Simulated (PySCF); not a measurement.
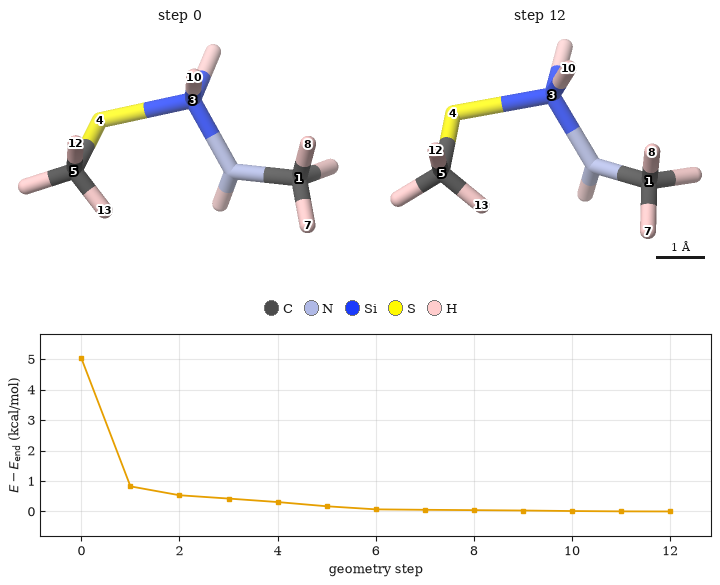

First and last geometry of a relaxation of C2H9NSSi, with the history of the run. Style: stick. Shown at a tilt.

The start comes from GFN2-xTB. Its atoms were then displaced at random by about 0.01 Å.

Theory: PBE0-D3(BJ)/def2-SVP geometry optimisation, gas phase in PySCF 2.14.0, density-fitted response routines. 

Read the history and describe the run.

It converged. The atom that moves furthest after the best rigid fit is an H atom (0.45 Å). By element the largest moves are H 0.45 Å, N 0.29 Å, S 0.27 Å, C 0.24 Å, Si 0.17 Å. Among the contacts that change: S–Si 2.093 → 2.139 Å, H–Si 1.453 → 1.497 Å, C–H 1.058 → 1.099 Å, C–N 1.473 → 1.443 Å. Among the angles between lasting bonds that change: H–C–H 111.2° → 107.6°, C–N–H 110.9° → 114.4°, S–Si–H 110.4° → 113.9°. Among other motions, groups turn about N–Si by about 25°. Over 12 geometry steps the energy falls by 5.03 kcal/mol.

Time and hardware: the PBE0-D3(BJ)/def2-SVP geometry optimisation behind this (14 atoms in its input) needed 2 min of wall time on one thread of Arm Neoverse N1, with a peak memory of 0.52 GiB. The host was shared, so the time is rough.
